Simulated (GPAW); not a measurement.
# Eigenchannels: BN in line between two Sb chains

The transmission of BN in line between two Sb chains is taken apart here into eigenchannels, independent ways through the junction (PBE in GPAW, DZP basis). They are numbered by size at each energy, so that one number can stand for different waves at different energies. The atoms stand where they were built, without relaxation. Spin–orbit coupling is left out. Both spins are treated alike.

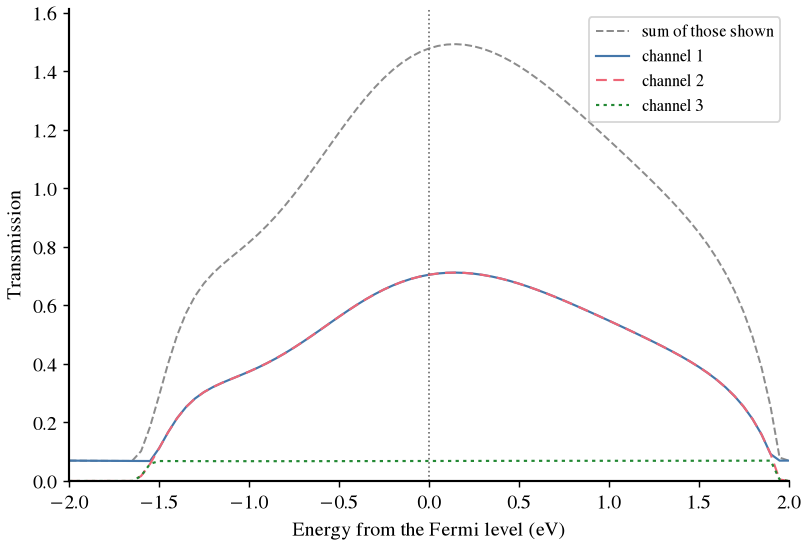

At the Fermi level channel 1, channel 2 and channel 3 pass 0.70, 0.70 and 0.07 of an electron wave for each spin. In this window channel 2 passes more than a tenth only between −1.50 and 1.85 eV. The leads are straight, evenly spaced chains, which a free chain of such atoms needn't be.

Values given without a source come from calculations.

Measured cost: 42 s on 1 thread of Arm Neoverse V1, shared host (GPAW, transmission, PBE, LCAO, BSb8N, 10 atoms, k-mesh 1×1×3, basis dzp, transverse mesh 1×1).
